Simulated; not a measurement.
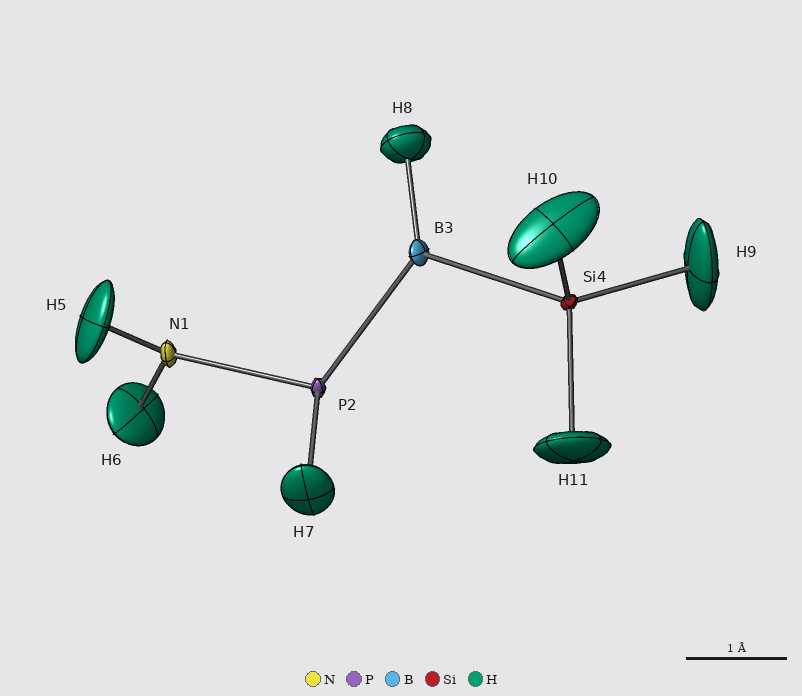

Displacement ellipsoids at the 50 % level, from the internal vibrations of the free molecule (harmonic, no overall translation or rotation; no half-axis is drawn under 0.075 Å). Vibrations computed with RKS PBE0-D4/def2-TZVP. Temperature: 200 K.

Which atom has the largest mean-square displacement?

Answer. H9, with U_eq = 0.0568 Å².

Does H9 move more along its bond or across it?

Answer. Across it: the root-mean-square amplitude is 0.096 Å along the bond and up to 0.351 Å across, since bending and torsion are softer than stretching.

Give the displacement parameters, one line for each set of equivalent atoms.

```json
{"atom": "N1", "U_eq (Å²)": "0.0057", "rms amplitudes (Å)": "0.044, 0.073, 0.099"}
{"atom": "P2", "U_eq (Å²)": "0.0030", "rms amplitudes (Å)": "0.032, 0.044, 0.078"}
{"atom": "B3", "U_eq (Å²)": "0.0062", "rms amplitudes (Å)": "0.042, 0.085, 0.098"}
{"atom": "Si4", "U_eq (Å²)": "0.0018", "rms amplitudes (Å)": "0.023, 0.033, 0.060"}
{"atom": "H5", "U_eq (Å²)": "0.0415", "rms amplitudes (Å)": "0.087, 0.195, 0.281"}
{"atom": "H6", "U_eq (Å²)": "0.0420", "rms amplitudes (Å)": "0.087, 0.205, 0.276"}
{"atom": "H7", "U_eq (Å²)": "0.0298", "rms amplitudes (Å)": "0.088, 0.170, 0.230"}
{"atom": "H8", "U_eq (Å²)": "0.0245", "rms amplitudes (Å)": "0.113, 0.156, 0.190"}
{"atom": "H9", "U_eq (Å²)": "0.0568", "rms amplitudes (Å)": "0.094, 0.195, 0.351"}
{"atom": "H10", "U_eq (Å²)": "0.0563", "rms amplitudes (Å)": "0.095, 0.194, 0.350"}
{"atom": "H11", "U_eq (Å²)": "0.0472", "rms amplitudes (Å)": "0.090, 0.231, 0.283"}
```

Timing: the PBE0-D4/def2-TZVP vibrational analysis behind this (11 atoms in its input) took 3.4 min (wall time) on 2 threads of Arm Neoverse V1. Command: `dft run in.yaml --threads 2 --pin off --events-out ev --progress --plain --max-ram 4352MiB`. The host was shared with other jobs. The program was a development build.
